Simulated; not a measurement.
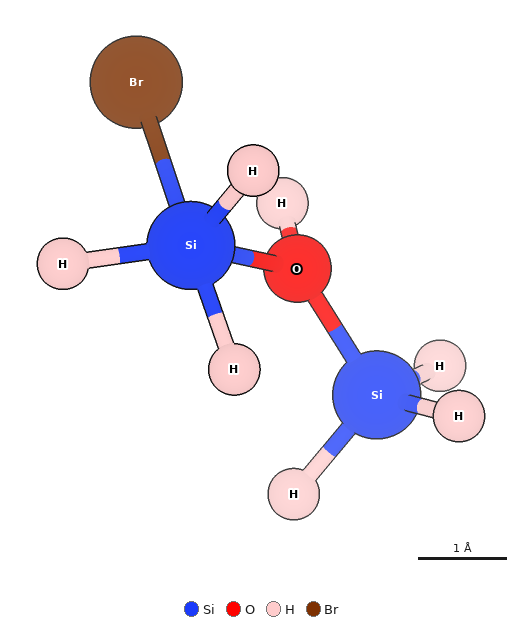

**Figure 1.** The input geometry (ball-and-stick view, seen at a tilt). Bond lengths as drawn: Br–Si 2.49 Å, H–O 0.99 Å, H–Si 1.48 to 1.53 Å and O–Si 1.73 to 1.96 Å.

## Run report: Si2H7BrO, molecular dynamics (part 1 of 5)

System: Si2H7BrO.
Method: RKS r2SCAN/def2-SVP.

It belongs to a series of runs on one base structure; here: dynamics from the highest image of the converged band.

Input file:
```yaml
crystal:
  periodic: [false, false, false]
  atoms:
    - { symbol: Si, position_ang: [0.094746, -0.316517, 0.022685] }
    - { symbol: O, position_ang: [-0.05504, -0.717707, 1.932578] }
    - { symbol: Si, position_ang: [-1.356974, -0.253109, 2.975271] }
    - { symbol: H, position_ang: [-2.619602, -0.840573, 2.465175] }
    - { symbol: H, position_ang: [-0.981153, -0.831857, 4.291199] }
    - { symbol: H, position_ang: [-1.404868, 1.226597, 3.018321] }
    - { symbol: H, position_ang: [1.086456, 0.778644, -0.120081] }
    - { symbol: H, position_ang: [-1.209743, 0.41231, 0.331459] }
    - { symbol: H, position_ang: [-0.313239, -0.973163, -1.254563] }
    - { symbol: Br, position_ang: [1.765253, -2.137795, 0.346734] }
    - { symbol: H, position_ang: [0.623962, -1.412331, 2.133321] }
basis:
  gaussian: { orbitals: def2-SVP }
hamiltonian:
  xc: r2scan
md:
  timestep: 0.5
  n_steps: 200
  ensemble: nve
  temperature: 100.0
  initial_velocities: maxwell_boltzmann
  seed: 5342
```

Run on 4 threads of Arm Neoverse V2, 24 GiB of memory available, shared host.

Launched with:
```bash
dft run input.yaml --threads 4 --pin off --max-ram 5120MiB --backend cpu --events-out ev --progress --plain --runs-dir out
```

What the program printed:
```
Engine: dft, aarch64-unknown-linux-gnu
Functional definition: r2SCAN
  parameter k0 = 0.174
  parameter k1 = 0.065
  parameter a1 = 4.9479
  exchange = r2scan_x(k0 = k0, k1 = k1, a1 = a1)
  correlation = r2scan_c
1286 factors; their error is unknown
mean field evaluation 1: about -87942.9413 eV, gradient 4.0e1 eV
mean field evaluation 2: about -87936.9270 eV, gradient 7.1e1 eV
mean field evaluation 4: about -87945.8418 eV, gradient 3.1e0 eV
mean field evaluation 8: about -87945.8615 eV, gradient 2.3e-2 eV
mean field evaluation 16: about -87945.7409 eV, gradient 1.5e-5 eV
mean field -87945.74089535 eV, -3231.9463661400 hartree, gradient 1.5e-5 eV, S^2 0.000000; 0 other end points of the search recorded, 0 dependent functions left out
the calculation of the forces begins
reference -87945.74090602 eV, -3231.9463665320 hartree; 39, 39 occupied and 78, 78 virtual orbitals, 1286 factors
md step     0: t =     0.00 fs  T =   100.0 K  F+E_penalty+E_count = -87945.74089535 eV  E_kin = 0.116334 eV  conserved = -87945.62456135 eV  (26 SCF iters)
these checks for a lower state are left out or cut short: starts, cluster_reference, orbital_swaps, neighbouring_geometries, increment
1286 factors; their error is unknown
mean field -87945.73865541 eV, -3231.9462838235 hartree, gradient 9.4e-6 eV, S^2 0.000000; 0 other end points of the search recorded, 0 dependent functions left out
the calculation of the forces begins
reference -87945.73866608 eV, -3231.9462842157 hartree; 39, 39 occupied and 78, 78 virtual orbitals, 1286 factors
md step     1: t =     0.50 fs  T =    98.1 K  F+E_penalty+E_count = -87945.73865541 eV  E_kin = 0.114130 eV  conserved = -87945.62452551 eV  (30 SCF iters)
[... from here on the SCF iterations and repeated set-up lines of each step are left out, up to the last step ...]
md step     2: t =     1.00 fs  T =    92.5 K  F+E_penalty+E_count = -87945.73207606 eV  E_kin = 0.107625 eV  conserved = -87945.62445096 eV  (30 SCF iters)
md step     3: t =     1.50 fs  T =    84.2 K  F+E_penalty+E_count = -87945.72229664 eV  E_kin = 0.097944 eV  conserved = -87945.62435300 eV  (30 SCF iters)
md step     4: t =     2.00 fs  T =    74.4 K  F+E_penalty+E_count = -87945.71084630 eV  E_kin = 0.086599 eV  conserved = -87945.62424759 eV  (30 SCF iters)
md step     5: t =     2.50 fs  T =    64.7 K  F+E_penalty+E_count = -87945.69938381 eV  E_kin = 0.075234 eV  conserved = -87945.62415008 eV  (30 SCF iters)
md step     6: t =     3.00 fs  T =    56.2 K  F+E_penalty+E_count = -87945.68944808 eV  E_kin = 0.065374 eV  conserved = -87945.62407378 eV  (30 SCF iters)
md step     7: t =     3.50 fs  T =    50.0 K  F+E_penalty+E_count = -87945.68224792 eV  E_kin = 0.058220 eV  conserved = -87945.62402810 eV  (23 SCF iters)
md step     8: t =     4.00 fs  T =    46.8 K  F+E_penalty+E_count = -87945.67851120 eV  E_kin = 0.054493 eV  conserved = -87945.62401771 eV  (23 SCF iters)
md step     9: t =     4.50 fs  T =    46.7 K  F+E_penalty+E_count = -87945.67840401 eV  E_kin = 0.054361 eV  conserved = -87945.62404332 eV  (23 SCF iters)
md step    10: t =     5.00 fs  T =    49.4 K  F+E_penalty+E_count = -87945.68152084 eV  E_kin = 0.057420 eV  conserved = -87945.62410108 eV  (23 SCF iters)
md step    11: t =     5.50 fs  T =    54.0 K  F+E_penalty+E_count = -87945.68694710 eV  E_kin = 0.062764 eV  conserved = -87945.62418315 eV  (30 SCF iters)
md step    12: t =     6.00 fs  T =    59.4 K  F+E_penalty+E_count = -87945.69338654 eV  E_kin = 0.069109 eV  conserved = -87945.62427758 eV  (30 SCF iters)
md step    13: t =     6.50 fs  T =    64.4 K  F+E_penalty+E_count = -87945.69934859 eV  E_kin = 0.074977 eV  conserved = -87945.62437208 eV  (30 SCF iters)
md step    14: t =     7.00 fs  T =    67.8 K  F+E_penalty+E_count = -87945.70336834 eV  E_kin = 0.078919 eV  conserved = -87945.62444894 eV  (30 SCF iters)
md step    15: t =     7.50 fs  T =    68.6 K  F+E_penalty+E_count = -87945.70426166 eV  E_kin = 0.079767 eV  conserved = -87945.62449474 eV  (30 SCF iters)
md step    16: t =     8.00 fs  T =    66.1 K  F+E_penalty+E_count = -87945.70135692 eV  E_kin = 0.076860 eV  conserved = -87945.62449657 eV  (30 SCF iters)
md step    17: t =     8.50 fs  T =    60.4 K  F+E_penalty+E_count = -87945.69468488 eV  E_kin = 0.070236 eV  conserved = -87945.62444855 eV  (30 SCF iters)
md step    18: t =     9.00 fs  T =    52.2 K  F+E_penalty+E_count = -87945.68506066 eV  E_kin = 0.060705 eV  conserved = -87945.62435541 eV  (27 SCF iters)
md step    19: t =     9.50 fs  T =    42.8 K  F+E_penalty+E_count = -87945.67400747 eV  E_kin = 0.049776 eV  conserved = -87945.62423113 eV  (30 SCF iters)
md step    20: t =    10.00 fs  T =    33.9 K  F+E_penalty+E_count = -87945.66351052 eV  E_kin = 0.039408 eV  conserved = -87945.62410234 eV  (30 SCF iters)
md step    21: t =    10.50 fs  T =    27.2 K  F+E_penalty+E_count = -87945.65561131 eV  E_kin = 0.031613 eV  conserved = -87945.62399869 eV  (22 SCF iters)
md step    22: t =    11.00 fs  T =    24.1 K  F+E_penalty+E_count = -87945.65194431 eV  E_kin = 0.027998 eV  conserved = -87945.62394606 eV  (23 SCF iters)
md step    23: t =    11.50 fs  T =    25.3 K  F+E_penalty+E_count = -87945.65333683 eV  E_kin = 0.029379 eV  conserved = -87945.62395787 eV  (22 SCF iters)
md step    24: t =    12.00 fs  T =    30.6 K  F+E_penalty+E_count = -87945.65960147 eV  E_kin = 0.035571 eV  conserved = -87945.62403090 eV  (23 SCF iters)
md step    25: t =    12.50 fs  T =    39.1 K  F+E_penalty+E_count = -87945.66958827 eV  E_kin = 0.045442 eV  conserved = -87945.62414585 eV  (22 SCF iters)
md step    26: t =    13.00 fs  T =    49.2 K  F+E_penalty+E_count = -87945.68147870 eV  E_kin = 0.057205 eV  conserved = -87945.62427394 eV  (30 SCF iters)
md step    27: t =    13.50 fs  T =    59.2 K  F+E_penalty+E_count = -87945.69322342 eV  E_kin = 0.068835 eV  conserved = -87945.62438797 eV  (30 SCF iters)
md step    28: t =    14.00 fs  T =    67.5 K  F+E_penalty+E_count = -87945.70298271 eV  E_kin = 0.078517 eV  conserved = -87945.62446614 eV  (30 SCF iters)
md step    29: t =    14.50 fs  T =    73.0 K  F+E_penalty+E_count = -87945.70946719 eV  E_kin = 0.084969 eV  conserved = -87945.62449800 eV  (30 SCF iters)
md step    30: t =    15.00 fs  T =    75.3 K  F+E_penalty+E_count = -87945.71211010 eV  E_kin = 0.087626 eV  conserved = -87945.62448425 eV  (30 SCF iters)
md step    31: t =    15.50 fs  T =    74.5 K  F+E_penalty+E_count = -87945.71107012 eV  E_kin = 0.086637 eV  conserved = -87945.62443300 eV  (30 SCF iters)
md step    32: t =    16.00 fs  T =    71.1 K  F+E_penalty+E_count = -87945.70710767 eV  E_kin = 0.082750 eV  conserved = -87945.62435804 eV  (30 SCF iters)
md step    33: t =    16.50 fs  T =    66.3 K  F+E_penalty+E_count = -87945.70138237 eV  E_kin = 0.077110 eV  conserved = -87945.62427241 eV  (30 SCF iters)
md step    34: t =    17.00 fs  T =    61.1 K  F+E_penalty+E_count = -87945.69523289 eV  E_kin = 0.071042 eV  conserved = -87945.62419047 eV  (30 SCF iters)
md step    35: t =    17.50 fs  T =    56.6 K  F+E_penalty+E_count = -87945.68995975 eV  E_kin = 0.065838 eV  conserved = -87945.62412203 eV  (23 SCF iters)
md step    36: t =    18.00 fs  T =    53.8 K  F+E_penalty+E_count = -87945.68665003 eV  E_kin = 0.062574 eV  conserved = -87945.62407590 eV  (22 SCF iters)
md step    37: t =    18.50 fs  T =    53.3 K  F+E_penalty+E_count = -87945.68603956 eV  E_kin = 0.061983 eV  conserved = -87945.62405663 eV  (22 SCF iters)
md step    38: t =    19.00 fs  T =    55.3 K  F+E_penalty+E_count = -87945.68842990 eV  E_kin = 0.064362 eV  conserved = -87945.62406754 eV  (22 SCF iters)
md step    39: t =    19.50 fs  T =    59.8 K  F+E_penalty+E_count = -87945.69364880 eV  E_kin = 0.069542 eV  conserved = -87945.62410725 eV  (27 SCF iters)
md step    40: t =    20.00 fs  T =    66.1 K  F+E_penalty+E_count = -87945.70106717 eV  E_kin = 0.076895 eV  conserved = -87945.62417171 eV  (22 SCF iters)
md step    41: t =    20.50 fs  T =    73.4 K  F+E_penalty+E_count = -87945.70966714 eV  E_kin = 0.085414 eV  conserved = -87945.62425339 eV  (30 SCF iters)
md step    42: t =    21.00 fs  T =    80.7 K  F+E_penalty+E_count = -87945.71816559 eV  E_kin = 0.093825 eV  conserved = -87945.62434082 eV  (30 SCF iters)
md step    43: t =    21.50 fs  T =    86.6 K  F+E_penalty+E_count = -87945.72519339 eV  E_kin = 0.100773 eV  conserved = -87945.62442077 eV  (30 SCF iters)
md step    44: t =    22.00 fs  T =    90.3 K  F+E_penalty+E_count = -87945.72951432 eV  E_kin = 0.105035 eV  conserved = -87945.62447889 eV  (30 SCF iters)
md step    45: t =    22.50 fs  T =    90.9 K  F+E_penalty+E_count = -87945.73026042 eV  E_kin = 0.105760 eV  conserved = -87945.62450060 eV  (30 SCF iters)
md step    46: t =    23.00 fs  T =    88.3 K  F+E_penalty+E_count = -87945.72714801 eV  E_kin = 0.102671 eV  conserved = -87945.62447727 eV  (30 SCF iters)
md step    47: t =    23.50 fs  T =    82.7 K  F+E_penalty+E_count = -87945.72060937 eV  E_kin = 0.096201 eV  conserved = -87945.62440825 eV  (30 SCF iters)
md step    48: t =    24.00 fs  T =    75.2 K  F+E_penalty+E_count = -87945.71178775 eV  E_kin = 0.087484 eV  conserved = -87945.62430367 eV  (30 SCF iters)
md step    49: t =    24.50 fs  T =    67.2 K  F+E_penalty+E_count = -87945.70236103 eV  E_kin = 0.078175 eV  conserved = -87945.62418568 eV  (30 SCF iters)
md step    50: t =    25.00 fs  T =    60.3 K  F+E_penalty+E_count = -87945.69420176 eV  E_kin = 0.070120 eV  conserved = -87945.62408155 eV  (30 SCF iters)
md step    51: t =    25.50 fs  T =    55.8 K  F+E_penalty+E_count = -87945.68895208 eV  E_kin = 0.064935 eV  conserved = -87945.62401709 eV  (22 SCF iters)
md step    52: t =    26.00 fs  T =    54.7 K  F+E_penalty+E_count = -87945.68762584 eV  E_kin = 0.063618 eV  conserved = -87945.62400828 eV  (22 SCF iters)
md step    53: t =    26.50 fs  T =    57.0 K  F+E_penalty+E_count = -87945.69036353 eV  E_kin = 0.066308 eV  conserved = -87945.62405555 eV  (22 SCF iters)
md step    54: t =    27.00 fs  T =    62.1 K  F+E_penalty+E_count = -87945.69642110 eV  E_kin = 0.072276 eV  conserved = -87945.62414507 eV  (22 SCF iters)
md step    55: t =    27.50 fs  T =    68.9 K  F+E_penalty+E_count = -87945.70438855 eV  E_kin = 0.080136 eV  conserved = -87945.62425251 eV  (30 SCF iters)
md step    56: t =    28.00 fs  T =    75.8 K  F+E_penalty+E_count = -87945.71256249 eV  E_kin = 0.088212 eV  conserved = -87945.62435093 eV  (30 SCF iters)
md step    57: t =    28.50 fs  T =    81.6 K  F+E_penalty+E_count = -87945.71935460 eV  E_kin = 0.094934 eV  conserved = -87945.62442107 eV  (30 SCF iters)
md step    58: t =    29.00 fs  T =    85.2 K  F+E_penalty+E_count = -87945.72361432 eV  E_kin = 0.099163 eV  conserved = -87945.62445108 eV  (30 SCF iters)
md step    59: t =    29.50 fs  T =    86.3 K  F+E_penalty+E_count = -87945.72481391 eV  E_kin = 0.100374 eV  conserved = -87945.62443980 eV  (27 SCF iters)
md step    60: t =    30.00 fs  T =    84.8 K  F+E_penalty+E_count = -87945.72307355 eV  E_kin = 0.098679 eV  conserved = -87945.62439470 eV  (30 SCF iters)
md step    61: t =    30.50 fs  T =    81.4 K  F+E_penalty+E_count = -87945.71905784 eV  E_kin = 0.094730 eV  conserved = -87945.62432796 eV  (30 SCF iters)
md step    62: t =    31.00 fs  T =    77.0 K  F+E_penalty+E_count = -87945.71379422 eV  E_kin = 0.089543 eV  conserved = -87945.62425148 eV  (30 SCF iters)
md step    63: t =    31.50 fs  T =    72.5 K  F+E_penalty+E_count = -87945.70847096 eV  E_kin = 0.084292 eV  conserved = -87945.62417922 eV  (30 SCF iters)
md step    64: t =    32.00 fs  T =    68.9 K  F+E_penalty+E_count = -87945.70423379 eV  E_kin = 0.080114 eV  conserved = -87945.62411943 eV  (30 SCF iters)
md step    65: t =    32.50 fs  T =    67.0 K  F+E_penalty+E_count = -87945.70202822 eV  E_kin = 0.077948 eV  conserved = -87945.62408012 eV  (23 SCF iters)
md step    66: t =    33.00 fs  T =    67.4 K  F+E_penalty+E_count = -87945.70247751 eV  E_kin = 0.078412 eV  conserved = -87945.62406505 eV  (23 SCF iters)
md step    67: t =    33.50 fs  T =    70.3 K  F+E_penalty+E_count = -87945.70581616 eV  E_kin = 0.081740 eV  conserved = -87945.62407623 eV  (23 SCF iters)
md step    68: t =    34.00 fs  T =    75.4 K  F+E_penalty+E_count = -87945.71186605 eV  E_kin = 0.087754 eV  conserved = -87945.62411164 eV  (30 SCF iters)
md step    69: t =    34.50 fs  T =    82.4 K  F+E_penalty+E_count = -87945.72006086 eV  E_kin = 0.095894 eV  conserved = -87945.62416701 eV  (30 SCF iters)
md step    70: t =    35.00 fs  T =    90.5 K  F+E_penalty+E_count = -87945.72951176 eV  E_kin = 0.105275 eV  conserved = -87945.62423716 eV  (30 SCF iters)
md step    71: t =    35.50 fs  T =    98.7 K  F+E_penalty+E_count = -87945.73910825 eV  E_kin = 0.114796 eV  conserved = -87945.62431226 eV  (30 SCF iters)
md step    72: t =    36.00 fs  T =   106.0 K  F+E_penalty+E_count = -87945.74766563 eV  E_kin = 0.123284 eV  conserved = -87945.62438197 eV  (30 SCF iters)
md step    73: t =    36.50 fs  T =   111.5 K  F+E_penalty+E_count = -87945.75410008 eV  E_kin = 0.129666 eV  conserved = -87945.62443456 eV  (30 SCF iters)
md step    74: t =    37.00 fs  T =   114.5 K  F+E_penalty+E_count = -87945.75762273 eV  E_kin = 0.133165 eV  conserved = -87945.62445726 eV  (30 SCF iters)
md step    75: t =    37.50 fs  T =   114.7 K  F+E_penalty+E_count = -87945.75792886 eV  E_kin = 0.133488 eV  conserved = -87945.62444095 eV  (30 SCF iters)
md step    76: t =    38.00 fs  T =   112.6 K  F+E_penalty+E_count = -87945.75533147 eV  E_kin = 0.130947 eV  conserved = -87945.62438444 eV  (30 SCF iters)
md step    77: t =    38.50 fs  T =   108.7 K  F+E_penalty+E_count = -87945.75077934 eV  E_kin = 0.126485 eV  conserved = -87945.62429386 eV  (30 SCF iters)
md step    78: t =    39.00 fs  T =   104.5 K  F+E_penalty+E_count = -87945.74573320 eV  E_kin = 0.121545 eV  conserved = -87945.62418799 eV  (27 SCF iters)
md step    79: t =    39.50 fs  T =   101.3 K  F+E_penalty+E_count = -87945.74188022 eV  E_kin = 0.117789 eV  conserved = -87945.62409118 eV  (30 SCF iters)
md step    80: t =    40.00 fs  T =   100.3 K  F+E_penalty+E_count = -87945.74075259 eV  E_kin = 0.116724 eV  conserved = -87945.62402873 eV  (30 SCF iters)
md step    81: t =    40.50 fs  T =   102.6 K  F+E_penalty+E_count = -87945.74334287 eV  E_kin = 0.119326 eV  conserved = -87945.62401665 eV  (30 SCF iters)
md step    82: t =    41.00 fs  T =   108.1 K  F+E_penalty+E_count = -87945.74984672 eV  E_kin = 0.125788 eV  conserved = -87945.62405841 eV  (30 SCF iters)
md step    83: t =    41.50 fs  T =   116.4 K  F+E_penalty+E_count = -87945.75961287 eV  E_kin = 0.135470 eV  conserved = -87945.62414237 eV  (30 SCF iters)
md step    84: t =    42.00 fs  T =   126.4 K  F+E_penalty+E_count = -87945.77132322 eV  E_kin = 0.147077 eV  conserved = -87945.62424612 eV  (30 SCF iters)
md step    85: t =    42.50 fs  T =   136.7 K  F+E_penalty+E_count = -87945.78333761 eV  E_kin = 0.158994 eV  conserved = -87945.62434406 eV  (30 SCF iters)
md step    86: t =    43.00 fs  T =   145.9 K  F+E_penalty+E_count = -87945.79409031 eV  E_kin = 0.169675 eV  conserved = -87945.62441510 eV  (30 SCF iters)
md step    87: t =    43.50 fs  T =   153.0 K  F+E_penalty+E_count = -87945.80242369 eV  E_kin = 0.177977 eV  conserved = -87945.62444661 eV  (30 SCF iters)
md step    88: t =    44.00 fs  T =   157.6 K  F+E_penalty+E_count = -87945.80778770 eV  E_kin = 0.183351 eV  conserved = -87945.62443698 eV  (30 SCF iters)
md step    89: t =    44.50 fs  T =   159.8 K  F+E_penalty+E_count = -87945.81027900 eV  E_kin = 0.185887 eV  conserved = -87945.62439189 eV  (30 SCF iters)
md step    90: t =    45.00 fs  T =   160.1 K  F+E_penalty+E_count = -87945.81055276 eV  E_kin = 0.186228 eV  conserved = -87945.62432462 eV  (29 SCF iters)
md step    91: t =    45.50 fs  T =   159.4 K  F+E_penalty+E_count = -87945.80964124 eV  E_kin = 0.185395 eV  conserved = -87945.62424665 eV  (30 SCF iters)
md step    92: t =    46.00 fs  T =   158.7 K  F+E_penalty+E_count = -87945.80875306 eV  E_kin = 0.184581 eV  conserved = -87945.62417215 eV  (30 SCF iters)
md step    93: t =    46.50 fs  T =   159.0 K  F+E_penalty+E_count = -87945.80906495 eV  E_kin = 0.184955 eV  conserved = -87945.62410995 eV  (30 SCF iters)
md step    94: t =    47.00 fs  T =   161.2 K  F+E_penalty+E_count = -87945.81155607 eV  E_kin = 0.187487 eV  conserved = -87945.62406879 eV  (30 SCF iters)
md step    95: t =    47.50 fs  T =   165.7 K  F+E_penalty+E_count = -87945.81687554 eV  E_kin = 0.192822 eV  conserved = -87945.62405338 eV  (30 SCF iters)
md step    96: t =    48.00 fs  T =   172.9 K  F+E_penalty+E_count = -87945.82526413 eV  E_kin = 0.201198 eV  conserved = -87945.62406590 eV  (30 SCF iters)
md step    97: t =    48.50 fs  T =   182.6 K  F+E_penalty+E_count = -87945.83652374 eV  E_kin = 0.212419 eV  conserved = -87945.62410480 eV  (27 SCF iters)
md step    98: t =    49.00 fs  T =   194.2 K  F+E_penalty+E_count = -87945.85003992 eV  E_kin = 0.225874 eV  conserved = -87945.62416564 eV  (30 SCF iters)
md step    99: t =    49.50 fs  T =   206.8 K  F+E_penalty+E_count = -87945.86485347 eV  E_kin = 0.240613 eV  conserved = -87945.62424050 eV  (30 SCF iters)
md step   100: t =    50.00 fs  T =   219.6 K  F+E_penalty+E_count = -87945.87978341 eV  E_kin = 0.255463 eV  conserved = -87945.62432035 eV  (30 SCF iters)
md step   101: t =    50.50 fs  T =   231.4 K  F+E_penalty+E_count = -87945.89358545 eV  E_kin = 0.269194 eV  conserved = -87945.62439168 eV  (30 SCF iters)
md step   102: t =    51.00 fs  T =   241.3 K  F+E_penalty+E_count = -87945.90514964 eV  E_kin = 0.280706 eV  conserved = -87945.62444409 eV  (30 SCF iters)
md step   103: t =    51.50 fs  T =   248.6 K  F+E_penalty+E_count = -87945.91369123 eV  E_kin = 0.289226 eV  conserved = -87945.62446522 eV  (30 SCF iters)
md step   104: t =    52.00 fs  T =   253.1 K  F+E_penalty+E_count = -87945.91892991 eV  E_kin = 0.294482 eV  conserved = -87945.62444821 eV  (30 SCF iters)
md step   105: t =    52.50 fs  T =   255.1 K  F+E_penalty+E_count = -87945.92119678 eV  E_kin = 0.296805 eV  conserved = -87945.62439131 eV  (30 SCF iters)
md step   106: t =    53.00 fs  T =   255.4 K  F+E_penalty+E_count = -87945.92143845 eV  E_kin = 0.297135 eV  conserved = -87945.62430356 eV  (30 SCF iters)
md step   107: t =    53.50 fs  T =   255.2 K  F+E_penalty+E_count = -87945.92107618 eV  E_kin = 0.296874 eV  conserved = -87945.62420204 eV  (30 SCF iters)
md step   108: t =    54.00 fs  T =   255.8 K  F+E_penalty+E_count = -87945.92173390 eV  E_kin = 0.297624 eV  conserved = -87945.62410991 eV  (30 SCF iters)
md step   109: t =    54.50 fs  T =   258.6 K  F+E_penalty+E_count = -87945.92487816 eV  E_kin = 0.300828 eV  conserved = -87945.62405019 eV  (30 SCF iters)
md step   110: t =    55.00 fs  T =   264.3 K  F+E_penalty+E_count = -87945.93146233 eV  E_kin = 0.307424 eV  conserved = -87945.62403883 eV  (30 SCF iters)
md step   111: t =    55.50 fs  T =   273.0 K  F+E_penalty+E_count = -87945.94168126 eV  E_kin = 0.317602 eV  conserved = -87945.62407944 eV  (29 SCF iters)
```

Timing: the r2SCAN/def2-SVP dynamics run behind this (11 atoms in its input) took 6.5 min on 4 threads of Arm Neoverse V2. The machine was shared, so the time is rough. The program was a development build.
